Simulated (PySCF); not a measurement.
**C5H14OSSi (SMILES COC[SiH2]SC(C)C): density, localisation and related maps**

```csv
atom,x (Å),y (Å),z (Å)
C,4.4076,0.2591,-0.0039
O,3.0559,0.5641,-0.2293
C,2.1655,-0.2923,0.4548
Si,0.4447,0.3374,-0.0271
S,-0.9509,-0.8484,1.0818
C,-2.6003,-0.4415,0.3569
C,-2.7639,-1.0976,-1.0025
C,-2.8446,1.0551,0.3102
H,4.9924,0.9783,-0.5744
H,4.6462,-0.7575,-0.3413
H,4.6607,0.3430,1.0605
H,2.3427,-0.2442,1.5378
H,2.3291,-1.3352,0.1511
H,0.3124,1.7446,0.3443
H,0.2378,0.1580,-1.4631
H,-3.2868,-0.9030,1.0713
H,-2.5588,-2.1628,-0.9347
H,-2.0830,-0.6564,-1.7264
H,-3.7836,-0.9603,-1.3583
H,-3.8894,1.2475,0.0720
H,-2.6199,1.5110,1.2710
H,-2.2241,1.5206,-0.4525
```

Geometry: GFN2-xTB.

Level of theory: PBE0/pcSseg-1, SCF density, gas phase, non-relativistic in PySCF.

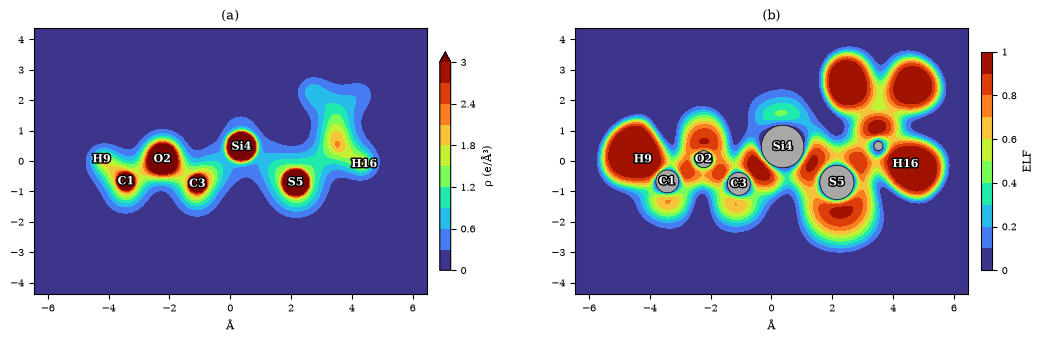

Figure 1. (a) electron density; (b) electron localisation function on the plane of atoms C3, Si4 and S5. Grey discs cover the atomic cores in the ELF map.

### Read the bonding off the picture.

- The plane passes through C, O, Si, S and H nuclei.
- C–O (1.40 Å): ρ is about 2.1 e/Å³ halfway, with its minimum of 1.8 e/Å³ about 0.5 Å from C; the ELF peaks at about 0.90 between the atoms, as expected for a polar covalent bond.
- C–Si (1.89 Å): the density is about 0.95 e/Å³ at the midpoint; the ELF peaks at about 1 between the atoms (localised, covalent bonding).
- Si–S (2.14 Å): the density is about 0.84 e/Å³ at the midpoint; the ELF peaks at about 0.95 between the atoms; a covalent bond.
- C–H (1.09 Å): the density is about 2 e/Å³ at the midpoint; the ELF climbs to about 1 towards the hydrogen, as it does in any bond to H; a covalent bond by its length.
- The ELF also peaks beside S5 and O2, away from the bonds: lone-pair regions.

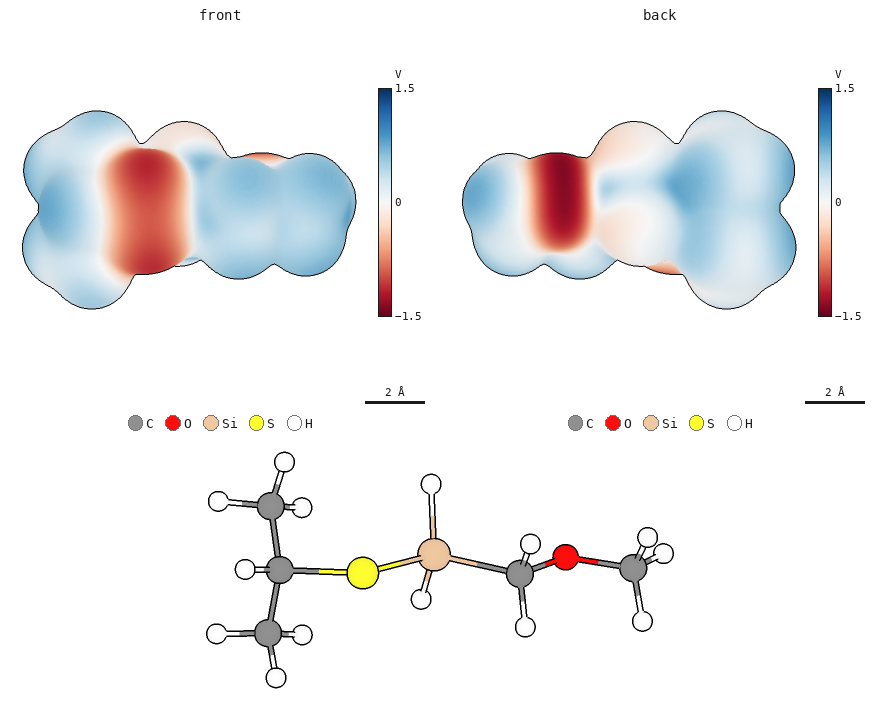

Figure 2. The molecular electrostatic potential painted on the density surface at 0.002 e/bohr³, seen from the front and from behind; the colour scale runs from red (negative) to blue (positive). The bare structure is drawn below in the same view.

### Describe the electrostatic potential map.

The most negative region (about −1.4 V, or −32 kcal/mol for a unit charge) lies over O2, the most positive (about +0.8 V, or +18 kcal/mol for a unit charge) over the C, H and Si atoms. O2 is a likely acceptor of a hydrogen bond.

### How polar is the molecule by this calculation?

Its dipole moment is 0.42 D.

The PBE0/pcSseg-1 NMR shielding run behind this (22 atoms in its input) took 53 s of wall time on one thread of Arm Neoverse V1, with a peak memory of 1 GiB. The host was shared, so the time is rough.
